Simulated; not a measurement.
**HgSe: how the settings move a single-point run**

Aim: see which settings change the result for HgSe, by how much, and at what cost.

Program: an electronic-structure code. Level of theory: reference: DFT, LDA, all-electron LAPW, scalar-relativistic. These are calculated values, not measurements.

1 further run of the same task is left out (it didn't finish).

## 1. The system as given

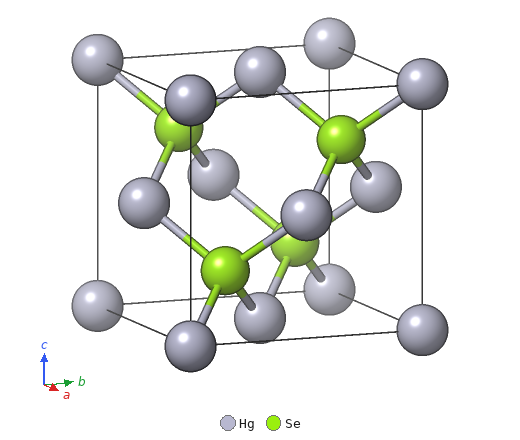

Start, viewed slightly off an axis; mercury light grey, selenium green. Atoms on the faces are drawn again on the opposite ones. The cell drawn here is the conventional one.

Structure file:

```
CELL_PARAMETERS angstrom
0.00000 2.69834 2.69834
2.69834 0.00000 2.69834
2.69834 2.69834 0.00000
ATOMIC_POSITIONS crystal
Hg 0.00000 0.00000 0.00000
Se 0.25000 0.25000 0.25000
```

## 2. The reference run

The input, input.yaml:

```yaml
crystal:
  lattice:
    - [0.0, 2.6983402613, 2.6983402613]
    - [2.6983402613, 0.0, 2.6983402613]
    - [2.6983402613, 2.6983402613, 0.0]
  atoms:
    - { symbol: Hg, position: [0.0, 0.0, 0.0] }
    - { symbol: Se, position: [0.25, 0.25, 0.25] }
kpoints:
  mp_grid: { grid: [8, 8, 8] }
  band_path:
    path:
      - [0.0, 0.0, 0.0]
      - [-0.5, -0.5, 0.0]
      - [-0.375, -0.375, 0.25]
      - [-0.375, 0.0, 0.375]
      - [0.0, 0.0, 0.0]
      - [0.0, 0.0, 0.5]
      - [-0.5, -0.25, 0.25]
      - [-0.5, -0.5, 0.0]
    npoints: 6
scf:
  occupations: { method: fermi_dirac, width: 0.03 }
hamiltonian:
  xc: lda
  pseudopotentials: { kind: all_electron, lapw: { basis_error: 0.001 } }
output:
  forces: true
  stress: true
  eigenvalues: true
  populations: true
```

Run with:

```bash
> dft run input.yaml --threads 1 --pin off --max-ram 2048MiB --backend cpu --events-out ev --progress --plain --runs-dir out
```

The main lines of its log:

```text
[...]
Basis set: ecut = 373.90978931895216 eV, 645 PW (Γ), exchange–correlation at level 2
[...]
k-points: 29 of 512 (time reversal used)
[...]
SCF iter   1: F=—  HF=-599577.984317 eV  |F-HF|=—  |Δ(HF+E_count)|=         —  Δρ=3.66e-2  dr2=7.78e-1  ethr=1.05e-3  ⟨swp⟩=2.0  Hψ=7866  notcnv=0
preconditioner: auto → none  [insulator: Δε(μ)=0.545 eV  Ē_g=16.566 eV  σ=0.030 eV  W_gap=0.67  n_scr=14 (ndim 8)  ℏωp=25.1 eV  f_vac=0.247  D(μ)=0.09/eV (n_scr^D=0)  ε∞_Penn≈3.3]
[...]
SCF iter   2: F=—  HF=-599577.640208 eV  |F-HF|=—  |Δ(HF+E_count)|=   3.44e-1  Δρ=8.02e-3  dr2=2.07e-2  ethr=2.79e-5  ⟨swp⟩=2.0  Hψ=6673  notcnv=0  defer=1
[...]
SCF iter   6: F=—  HF=-599577.591371 eV  |F-HF|=—  |Δ(HF+E_count)|=   5.02e-6  Δρ=4.15e-5  dr2=3.08e-7  ethr=1.15e-8  ⟨swp⟩=2.0  Hψ=3692  notcnv=0
SCF iter   7: F=-599577.591371 eV  HF=-599577.591371 eV  |F-HF|=5.12e-9  |Δ(HF+E_count)|=   1.15e-7  Δρ=1.03e-5  dr2=1.51e-8  ethr=4.16e-10  ⟨swp⟩=2.0  Hψ=3695  notcnv=0
[...]
SCF converged after 7 iterations
Free energy (F): -599577.591371 eV
[...]
E sigma→0 (E₀):  -599577.591259 eV
[...]
Fermi energy:    18.225659 eV
[...]
  P = ⅓ Tr σ = 48.1666 GPa (481.666 kbar)
[...]
```

Run time: 42 s. Hardware: 1 thread of Arm Neoverse V1, shared host; peak memory 0.35 GiB.

## 3. Changing settings: mp_grid.grid [5, 5, 5], accuracy low

Edit input.yaml of step 2 so:

```diff
@@ -9,3 +9,3 @@
 kpoints:
-  mp_grid: { grid: [8, 8, 8] }
+  mp_grid: { grid: [5, 5, 5] }
   band_path:
@@ -31 +31,2 @@
   populations: true
+accuracy: low
```

Run with:

```bash
> dft run input.yaml --threads 1 --pin off --max-ram 2048MiB --backend cpu --events-out ev --progress --plain --runs-dir out
```

Log (excerpt; [...] marks lines left out):

```text
Hg: projections on atomic orbitals take those of the free atom 1s2 2s2 2p6 3s2 3p6 3d10 4s2 4p6 4d10 4f14 5s2 5p6 5d10 6s2, of charge +0.00 (hamiltonian.pseudopotentials.projection_atoms)
Se: projections on atomic orbitals take those of the free atom 1s2 2s2 2p6 3s2 3p6 3d10 4s2 4p4, of charge +0.00 (hamiltonian.pseudopotentials.projection_atoms)
LAPW: plane waves up to 9.907 Å⁻¹, error target 1.0e-3 eV per atom; small_component_spin mean_spin; Se in spheres of 1.128 Å, 24 of its electrons in bands, Dirac shells []; Hg in spheres of 1.209 Å, 50 of its electrons in bands, Dirac shells []
[...]
Pseudopotentials: kind: all_electron
Pseudopotential: Hg, LAPW, valence charge 50, Koelling and Harmon's equation, gaussian nucleus
Pseudopotential: Se, LAPW, valence charge 24, Koelling and Harmon's equation, gaussian nucleus
Functional definition: SPW92
[...]
Crystal: 2 atoms, lattice volume = 39.293 Å³
Basis set: ecut = 373.90978931895216 eV, 645 PW (Γ), exchange–correlation at level 2
Bands: 45, of which v1, the nominal top of the filled ones, is band 37 counted from 1 (36 counted from 0)
Symmetry: 24 space group operations
Space group: F-43m (ITA 216), of the structure as read, at distance tolerance 3.4e-5 Å
k-points: 10 of 125 (time reversal used)
[...]
SCF iter   1: F=—  HF=-599577.950388 eV  |F-HF|=—  |Δ(HF+E_count)|=         —  Δρ=3.70e-2  dr2=7.97e-1  ethr=1.08e-3  ⟨swp⟩=2.0  Hψ=2709  notcnv=0
[...]
the basis was enlarged: its passes take 180.1 KiB over the memory plan, 1 of 1 planned eigensolver slots
[...]
SCF iter   7: F=-599577.549625 eV  HF=-599577.549625 eV  |F-HF|=5.59e-9  |Δ(HF+E_count)|=   1.05e-7  Δρ=1.06e-5  dr2=1.65e-8  ethr=4.40e-10  ⟨swp⟩=2.0  Hψ=1269  notcnv=0
[...]
NSCF: frozen V_eff on 43 k-points
SCF converged after 7 iterations
Free energy (F): -599577.549625 eV
[...]
E sigma→0 (E₀):  -599577.549167 eV
Entropy (-TS):   -0.000917 eV (-0.458 meV/atom)
Fermi energy:    18.237648 eV
[...]
--- Forces (eV/Å), atoms counted from 1 ---
  atom   1  Hg    -0.00000000     0.00000000     0.00000000
  atom   2  Se     0.00000000    -0.00000000    -0.00000000
[...]
--- Stress (GPa, compression-positive) ---
       48.408342      -0.000000       0.000000
       -0.000000      48.408342       0.000000
        0.000000       0.000000      48.408342
  P = ⅓ Tr σ = 48.4083 GPa (484.083 kbar)
--- Band table (eV; the first three rows and the last of 10) ---
[...]
--- Löwdin populations: 2 sites ---
  site symbol       q [e]
     0     Hg     78.7619
     1     Se     34.9374
  spilling = 0.002638 (of n_electrons = 114.000000)
```

Wall time 22 s (1 thread of Arm Neoverse V1, shared host); peak memory 0.29 GiB.

Changing the k-point mesh and accuracy level moves the energy by +20.9 meV/atom. Cost: 22 s against 42 s. These settings are too coarse to quote as the system's properties.

## 4. Side by side

```
                                    run     ending   energy change  pressure (GPa)  gap (eV)  force (eV/Å)  cycles  time
                              reference  converged               0            48.2      0.00          0.00       7  42 s
1: mp_grid.grid [5, 5, 5], accuracy low  converged  +20.9 meV/atom            48.4      0.00          0.00       7  22 s
```

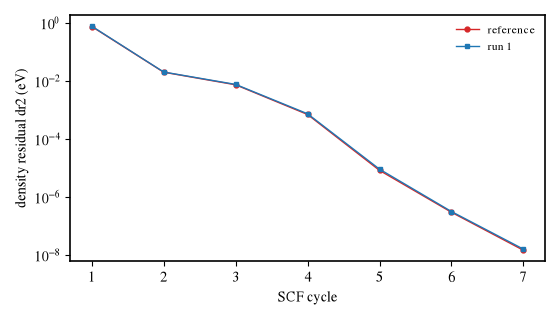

Residual by cycle in the longest SCF loop of each run; runs are numbered as in the table.

Changing the k-point mesh and accuracy level moves the energy by +20.9 meV/atom. Cost: 22 s against 42 s. Semilocal functionals close small gaps, so the missing gap need not be the real solid's. The structure is not at rest: the sound run finds 48 GPa, so these are no properties of the relaxed crystal. 
